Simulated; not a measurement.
# SrBiAu2I (element-swapped structure): how the settings move a single-point run

How sensitive is a single-point run of SrBiAu2I (element-swapped structure) to its settings? A reference run comes first, then four runs with altered input.

Program: an electronic-structure code. Level of theory: reference: DFT PBE, plane waves, PAW, scalar-relativistic, no spin polarisation. These are calculated values, not measurements.

### Step 1. The system as given

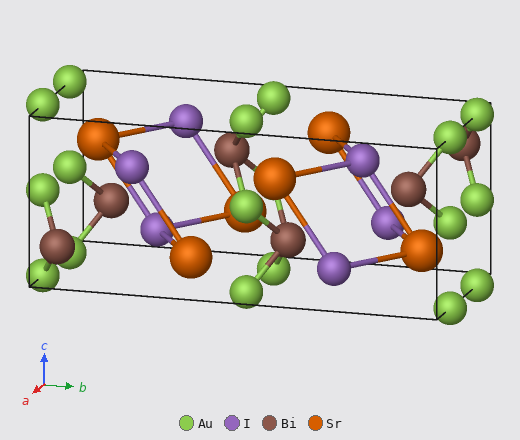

The starting structure, seen slightly off an axis (gold green, iodine purple, bismuth brown, strontium orange). Atoms on the faces are drawn again on the opposite ones. The cell drawn here is the conventional one.

Structure file:

```
Au I Bi Sr
1.0
     6.26660    0.00000    0.00000
     3.13330   -7.26318    0.00000
     0.00000    0.00000   -6.03041
Au I Bi Sr
4 2 2 2
Direct
  0.25100 0.00000 0.00000
  0.74900 0.00000 0.50000
  0.74900 0.00000 0.00000
  0.25100 0.00000 0.50000
  0.74800 0.50400 0.75000
  0.25200 0.49600 0.25000
  0.06890 0.86220 0.75000
  0.93110 0.13780 0.25000
  0.39710 0.20580 0.75000
  0.60290 0.79420 0.25000
```

### Step 2. Reference

Input file input.yaml:

```yaml
crystal:
  lattice:
    - [6.266603, 0.0, 0.0]
    - [3.133302, -7.263177, 0.0]
    - [0.0, 0.0, -6.030409]
  atoms:
    - { symbol: Au, position: [0.251, 0.0, 0.0] }
    - { symbol: Au, position: [0.749, 0.0, 0.5] }
    - { symbol: Au, position: [0.749, 0.0, 0.0] }
    - { symbol: Au, position: [0.251, 0.0, 0.5] }
    - { symbol: I, position: [0.748, 0.504, 0.75] }
    - { symbol: I, position: [0.252, 0.496, 0.25] }
    - { symbol: Bi, position: [0.0689, 0.8622, 0.75] }
    - { symbol: Bi, position: [0.9311, 0.1378, 0.25] }
    - { symbol: Sr, position: [0.3971, 0.2058, 0.75] }
    - { symbol: Sr, position: [0.6029, 0.7942, 0.25] }
  symmetry: { tolerance: 0.0003 }
kpoints:
  mp_grid: { grid: [3, 3, 3], shift: [0, 0, 0] }
magnetization:
  spin_polarized: false
scf:
  occupations: { method: cold, width: 0.0408 }
hamiltonian:
  pseudopotentials: { kind: paw }
  xc: pbe
basis:
  ecutwfc: 420
output:
  forces: true
  stress: true
  eigenvalues: true
```

Started as:

```console
> dft run input.yaml --threads 1 --pin off --max-ram 2560MiB --backend cpu --events-out ev --progress --plain --runs-dir out
```

Standard output, cut to the lines that bear on the results:

```text
Warning: RAYON_NUM_THREADS=1 ignored (pool sized by the plan → 1); use --threads N
[...]
Pseudopotentials: kind: paw
Pseudopotential: Au, paw, valence charge 19, recommended cutoff 420 eV (normal), Au.paw
Pseudopotential: I, paw, valence charge 17, recommended cutoff 420 eV (normal), I.paw
Pseudopotential: Bi, paw, valence charge 15, recommended cutoff 420 eV (normal), Bi.paw
Pseudopotential: Sr, paw, valence charge 10, recommended cutoff 420 eV (normal), Sr.paw
Functional definition: PBE
[...]
Crystal: 10 atoms, lattice volume = 274.477 Å³
Basis set: ecut = 420 eV, 5375 PW (Γ), exchange–correlation on 90×108×90 points (8 copies of the dense FFT grid, shifted against one another)
Bands: 96, of which v1, the nominal top of the filled ones, is band 80 counted from 1 (79 counted from 0)
Symmetry: 8 space group operations
Space group: Cmcm (ITA 63), of the structure as read, at distance tolerance 1.9e-3 Å
k-points: 8 of 27
[...]
SCF iter   1: F=—  HF=-99497.071040 eV  |F-HF|=—  |Δ(HF+E_count)|=         —  Δρ=4.63e-3  dr2=1.43e-1  ethr=1.77e-3  ⟨swp⟩=8.2  Hψ=3477  notcnv=0  defer=19
[...]
SCF iter  10: F=-99497.040276 eV  HF=-99497.040276 eV  |F-HF|=3.52e-9  |Δ(HF+E_count)|=   1.63e-9  S|Δr|=    0.00e0  Δρ=2.46e-6  dr2=1.80e-8  ethr=6.25e-11  ⟨swp⟩=13.5  Hψ=4290  notcnv=0
[...]
SCF converged after 10 iterations
Stability not checked: this state was not tested for a lower state beside it, because cold or Methfessel-Paxton smearing, or corrected tetrahedra, fill the levels in a way that the test cannot read (fill_not_monotonic; see scf.lower_state_search)
Free energy (F): -99497.040276 eV
[...]
E sigma→0 (E₀):  -99497.040028 eV
Entropy (-TS):   -0.000743 eV (-0.074 meV/atom)
Fermi energy:    12.206692 eV
[...]
--- Forces (eV/Å), atoms counted from 1 ---
  atom   1  Au     4.66675457     0.00000016    -0.00000000
  atom   2  Au    -4.66675457    -0.00000016     0.00000000
  atom   3  Au    -4.66675457    -0.00000016     0.00000000
  atom   4  Au     4.66675457     0.00000016    -0.00000000
  atom   5  I     -0.00000001     0.20653869     0.00000000
  atom   6  I      0.00000001    -0.20653869    -0.00000000
  atom   7  Bi    -0.00000034    10.00849091    -0.00000000
  atom   8  Bi     0.00000034   -10.00849091     0.00000000
[...]
--- Stress (GPa, compression-positive) ---
       40.601771       0.000001       0.000000
        0.000001      24.000234       0.000000
        0.000000       0.000000      37.428717
  P = ⅓ Tr σ = 34.0102 GPa (340.102 kbar)
--- Band table (eV; the first three rows and the last of 8) ---
[...]
```

Wall time 7.1 s (1 thread of an x86-64 CPU, shared host); peak memory 0.71 GiB.

### Step 3. Variant: occupations.method gaussian, occupations.width 0.15, ecutwfc 350 eV

input.yaml: that of step 2 with these lines changed.

```diff
@@ -22,3 +22,3 @@
 scf:
-  occupations: { method: cold, width: 0.0408 }
+  occupations: { method: gaussian, width: 0.15 }
 hamiltonian:
@@ -27,3 +27,3 @@
 basis:
-  ecutwfc: 420
+  ecutwfc: "350 eV"
 output:
```

Started as:

```console
> dft run input.yaml --threads 1 --pin off --max-ram 2560MiB --backend cpu --events-out ev --progress --plain --runs-dir out
```

Standard output, cut to the lines that bear on the results:

```text
Warning: basis.ecutwfc = 350 eV is below the records' recommended 420 eV, and the density's cutoff is lower with it unless basis.ecutrho_ratio is high enough to keep the records' density cutoff: compare with a run at a higher cutoff
Warning: RAYON_NUM_THREADS=1 ignored (pool sized by the plan → 1); use --threads N
[...]
Pseudopotentials: kind: paw
Pseudopotential: Au, paw, valence charge 19, recommended cutoff 420 eV (normal), Au.paw
Pseudopotential: I, paw, valence charge 17, recommended cutoff 420 eV (normal), I.paw
Pseudopotential: Bi, paw, valence charge 15, recommended cutoff 420 eV (normal), Bi.paw
Pseudopotential: Sr, paw, valence charge 10, recommended cutoff 420 eV (normal), Sr.paw
Functional definition: PBE
[...]
Crystal: 10 atoms, lattice volume = 274.477 Å³
Basis set: ecut = 350 eV, 4065 PW (Γ), exchange–correlation on 80×100×80 points (8 copies of the dense FFT grid, shifted against one another)
[...]
SCF iter   8: F=-99497.027017 eV  HF=-99497.027017 eV  |F-HF|=6.26e-10  |Δ(HF+E_count)|=   7.40e-8  Δρ=5.56e-6  dr2=8.73e-8  ethr=6.25e-11  ⟨swp⟩=11.2  Hψ=4553  notcnv=0
[...]
SCF converged after 8 iterations
Free energy (F): -99497.027017 eV
[...]
E sigma→0 (E₀):  -99496.995247 eV
Entropy (-TS):   -0.063540 eV (-6.354 meV/atom)
Fermi energy:    12.229450 eV
[...]
--- Forces (eV/Å), atoms counted from 1 ---
  atom   1  Au     4.68316438     0.00000016    -0.00000000
  atom   2  Au    -4.68316438    -0.00000016     0.00000000
  atom   3  Au    -4.68316438    -0.00000016     0.00000000
  atom   4  Au     4.68316438     0.00000016    -0.00000000
  atom   5  I     -0.00000001     0.18091781     0.00000000
  atom   6  I      0.00000001    -0.18091781    -0.00000000
  atom   7  Bi    -0.00000034     9.99217047    -0.00000000
  atom   8  Bi     0.00000034    -9.99217047     0.00000000
[...]
--- Stress (GPa, compression-positive) ---
       40.599548       0.000001       0.000000
        0.000001      24.027395       0.000000
        0.000000       0.000000      37.592220
  P = ⅓ Tr σ = 34.0731 GPa (340.731 kbar)
--- Band table (eV; the first three rows and the last of 8) ---
[...]
```

It took 4.7 s on 1 thread of an x86-64 CPU, shared host; peak memory 0.61 GiB.

Changing the smearing and cutoff moves the energy by +4.5 meV/atom (σ→0 values). More than one kind of setting changed, and this run alone doesn't tell their shares apart. The log warns that the cutoff is under what these potentials recommend, so the shift holds truncation error. Cost: 8 SCF cycles against 10, 4.7 s against 7.1 s. The variant is not converged in its settings.

### Step 4. Variant: scf.algorithm direct_min

input.yaml: that of step 2 with these lines changed.

```diff
@@ -23,2 +23,3 @@
   occupations: { method: cold, width: 0.0408 }
+  algorithm: direct_min
 hamiltonian:
```

Started as:

```console
> dft run input.yaml --threads 1 --pin off --max-ram 2560MiB --backend cpu --events-out ev --progress --plain --runs-dir out
```

Standard output, cut to the lines that bear on the results:

```text
Warning: RAYON_NUM_THREADS=1 ignored (pool sized by the plan → 1); use --threads N
[...]
Pseudopotentials: kind: paw
Pseudopotential: Au, paw, valence charge 19, recommended cutoff 420 eV (normal), Au.paw
Pseudopotential: I, paw, valence charge 17, recommended cutoff 420 eV (normal), I.paw
Pseudopotential: Bi, paw, valence charge 15, recommended cutoff 420 eV (normal), Bi.paw
Pseudopotential: Sr, paw, valence charge 10, recommended cutoff 420 eV (normal), Sr.paw
Functional definition: PBE
[...]
Crystal: 10 atoms, lattice volume = 274.477 Å³
Basis set: ecut = 420 eV, 5375 PW (Γ), exchange–correlation on 90×108×90 points (8 copies of the dense FFT grid, shifted against one another)
Bands: 96, of which v1, the nominal top of the filled ones, is band 80 counted from 1 (79 counted from 0)
Symmetry: 8 space group operations
Space group: Cmcm (ITA 63), of the structure as read, at distance tolerance 1.9e-3 Å
[...]
Free energy (F): -99497.040276 eV
[...]
E sigma→0 (E₀):  -99497.040028 eV
Entropy (-TS):   -0.000743 eV (-0.074 meV/atom)
Fermi energy:    12.206716 eV
[...]
--- Forces (eV/Å), atoms counted from 1 ---
  atom   1  Au     4.66678692     0.00000016    -0.00000000
  atom   2  Au    -4.66678692    -0.00000016     0.00000000
  atom   3  Au    -4.66678692    -0.00000016     0.00000000
  atom   4  Au     4.66678692     0.00000016    -0.00000000
  atom   5  I     -0.00000001     0.20650900     0.00000000
  atom   6  I      0.00000001    -0.20650900    -0.00000000
  atom   7  Bi    -0.00000034    10.00849426    -0.00000000
  atom   8  Bi     0.00000034   -10.00849426     0.00000000
[...]
--- Stress (GPa, compression-positive) ---
       40.601679       0.000001       0.000000
        0.000001      24.000187       0.000000
        0.000000       0.000000      37.428663
  P = ⅓ Tr σ = 34.0102 GPa (340.102 kbar)
--- Band table (eV; the first three rows and the last of 8) ---
[...]
```

Wall time 35 s (1 thread of an x86-64 CPU, shared host); peak memory 0.95 GiB.

With the changed solver the energy agrees within 0.5 meV/atom. Cost: 13 SCF cycles against 10, 35 s against 7.1 s.

### Step 5. A further run, with the input changed

input.yaml: that of step 2 with these lines changed.

```diff
@@ -18,3 +18,3 @@
 kpoints:
-  mp_grid: { grid: [3, 3, 3], shift: [0, 0, 0] }
+  mp_grid: { grid: [1, 1, 1], shift: [0, 0, 0] }
 magnetization:
@@ -32 +32,5 @@
   eigenvalues: true
+  write_density: true
+  write_potential: true
+  elf: true
+  volumetric_format: npy
```

Started as:

```console
> dft run input.yaml --threads 1 --pin off --max-ram 2560MiB --backend cpu --events-out ev --progress --plain --runs-dir out
```

Standard output, cut to the lines that bear on the results:

```text
Warning: RAYON_NUM_THREADS=1 ignored (pool sized by the plan → 1); use --threads N
[...]
Pseudopotentials: kind: paw
Pseudopotential: Au, paw, valence charge 19, recommended cutoff 420 eV (normal), Au.paw
Pseudopotential: I, paw, valence charge 17, recommended cutoff 420 eV (normal), I.paw
Pseudopotential: Bi, paw, valence charge 15, recommended cutoff 420 eV (normal), Bi.paw
Pseudopotential: Sr, paw, valence charge 10, recommended cutoff 420 eV (normal), Sr.paw
Functional definition: PBE
[...]
Crystal: 10 atoms, lattice volume = 274.477 Å³
Basis set: ecut = 420 eV, 5375 PW (Γ), exchange–correlation on 90×108×90 points (8 copies of the dense FFT grid, shifted against one another)
Bands: 96, of which v1, the nominal top of the filled ones, is band 80 counted from 1 (79 counted from 0)
Symmetry: 8 space group operations
Space group: Cmcm (ITA 63), of the structure as read, at distance tolerance 1.9e-3 Å
[...]
Step filling:    the computed levels leave a gap of 0.2273 eV = 8.4 smearing widths at the electron count; against every level under it full and every level over it empty, smearing changes F+E_penalty+E_count by +2.09e-9 meV and its σ→0 estimate by -2.35e-7 meV
[...]
--- Forces (eV/Å), atoms counted from 1 ---
  atom   1  Au     3.79098824     0.00000013     0.00000000
  atom   2  Au    -3.79098824    -0.00000013    -0.00000000
  atom   3  Au    -3.79098824    -0.00000013    -0.00000000
  atom   4  Au     3.79098824     0.00000013     0.00000000
  atom   5  I     -0.00000001     0.16514250     0.00000000
  atom   6  I      0.00000001    -0.16514250    -0.00000000
  atom   7  Bi    -0.00000035    10.03343439     0.00000000
  atom   8  Bi     0.00000035   -10.03343439    -0.00000000
[...]
--- Stress (GPa, compression-positive) ---
       46.765069       0.000001      -0.000000
        0.000001      22.032742      -0.000000
       -0.000000      -0.000000      39.745297
  P = ⅓ Tr σ = 36.1810 GPa (361.810 kbar)
--- Band table (eV) ---
[...]
```

It took 2.1 s on 1 thread of an x86-64 CPU, shared host; peak memory 0.5 GiB.

### Step 6. Checking the result

This run ends as converged. That alone doesn't make the input a sound one.

Look at the input: kpoints.mp_grid.grid is [1, 1, 1]. Band dispersion is ignored when only one k-point is used.

To undo it: set kpoints.mp_grid.grid to [3, 3, 3].

Changing the k-point mesh moves the energy by +369.0 meV/atom, and the pressure goes from 34.0 to 36.2 GPa, a gap of 0.23 eV opens on the mesh and the largest force goes from 10.01 to 10.03 eV/Å. Sampling errors of the energy have no fixed sign. A gap read on a mesh depends on which points the mesh holds, and a coarse mesh shifts the density too.

### Step 7. Changed: n_extra_bands 32, lower_state_search off

input.yaml: that of step 2 with these lines changed.

```diff
@@ -23,2 +23,4 @@
   occupations: { method: cold, width: 0.0408 }
+  n_extra_bands: 32
+  lower_state_search: "off"
 hamiltonian:
```

Started as:

```console
> dft run input.yaml --threads 1 --pin off --max-ram 2560MiB --backend cpu --events-out ev --progress --plain --runs-dir out
```

Standard output, cut to the lines that bear on the results:

```text
Warning: RAYON_NUM_THREADS=1 ignored (pool sized by the plan → 1); use --threads N
scf.n_extra_bands = 32 over 80 filled bands (N_el = 160.0): the run solves 112 bands
[...]
Pseudopotentials: kind: paw
Pseudopotential: Au, paw, valence charge 19, recommended cutoff 420 eV (normal), Au.paw
Pseudopotential: I, paw, valence charge 17, recommended cutoff 420 eV (normal), I.paw
Pseudopotential: Bi, paw, valence charge 15, recommended cutoff 420 eV (normal), Bi.paw
Pseudopotential: Sr, paw, valence charge 10, recommended cutoff 420 eV (normal), Sr.paw
Functional definition: PBE
[...]
Crystal: 10 atoms, lattice volume = 274.477 Å³
Basis set: ecut = 420 eV, 5375 PW (Γ), exchange–correlation on 90×108×90 points (8 copies of the dense FFT grid, shifted against one another)
Bands: 112, of which v1, the nominal top of the filled ones, is band 80 counted from 1 (79 counted from 0)
Symmetry: 8 space group operations
[...]
Free energy (F): -99497.040276 eV
[...]
E sigma→0 (E₀):  -99497.040028 eV
Entropy (-TS):   -0.000743 eV (-0.074 meV/atom)
Fermi energy:    12.206689 eV
[...]
--- Forces (eV/Å), atoms counted from 1 ---
  atom   1  Au     4.66675629     0.00000016    -0.00000000
  atom   2  Au    -4.66675629    -0.00000016     0.00000000
  atom   3  Au    -4.66675629    -0.00000016     0.00000000
  atom   4  Au     4.66675629     0.00000016    -0.00000000
  atom   5  I     -0.00000001     0.20653701     0.00000000
  atom   6  I      0.00000001    -0.20653701    -0.00000000
  atom   7  Bi    -0.00000034    10.00849056    -0.00000000
  atom   8  Bi     0.00000034   -10.00849056     0.00000000
[...]
--- Stress (GPa, compression-positive) ---
       40.601787       0.000001       0.000000
        0.000001      24.000229       0.000000
        0.000000       0.000000      37.428714
  P = ⅓ Tr σ = 34.0102 GPa (340.102 kbar)
--- Band table (eV; the first three rows and the last of 8) ---
[...]
```

Wall time 7.4 s (1 thread of an x86-64 CPU, shared host); peak memory 0.73 GiB.

The changed input (band count and search for lower states) leaves the energy the same to the digits printed.

### Step 8. Comparison

```csv
run,ending,energy change,pressure (GPa),gap (eV),force (eV/Å),cycles,time
reference,converged,0,34.0,0.00,10.01,10,7.1 s
"1: occupations.method gaussian, occupations.width 0.15, ecutwfc 350 eV",converged,+4.5 meV/atom (σ→0),34.1,0.00,9.99,8,4.7 s
2: scf.algorithm direct_min,converged,0.0 meV/atom,34.0,0.00,10.01,13,35 s
"3: mp_grid.grid [1, 1, 1]",converged,+369.0 meV/atom,36.2,0.23,10.03,11,2.1 s
"4: n_extra_bands 32, lower_state_search off",converged,0.0 meV/atom,34.0,0.00,10.01,10,7.4 s
```

Times don't compare one to one where runs were asked for different outputs or read a saved state (see the inputs); cycles may leave out searches for a lower state.

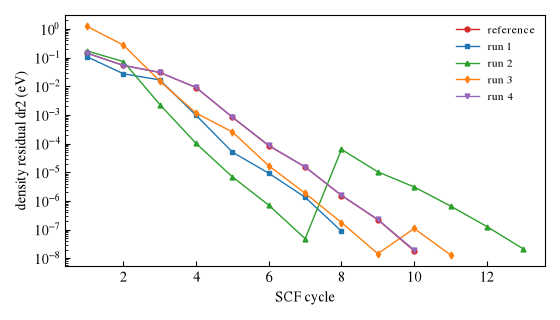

Residual by cycle in the longest SCF loop of each run; runs are numbered as in the table.

What this shows: Run 1 ran under the cutoff that the potentials recommend, as the log warns, so basis error is mixed into its values. The structure is not at rest: the sound run finds 34 GPa, so these are no properties of the relaxed crystal. 

Caveats on the reference run: its mesh is coarse for a cell with so small a gap or none; the structure is made up and not relaxed.
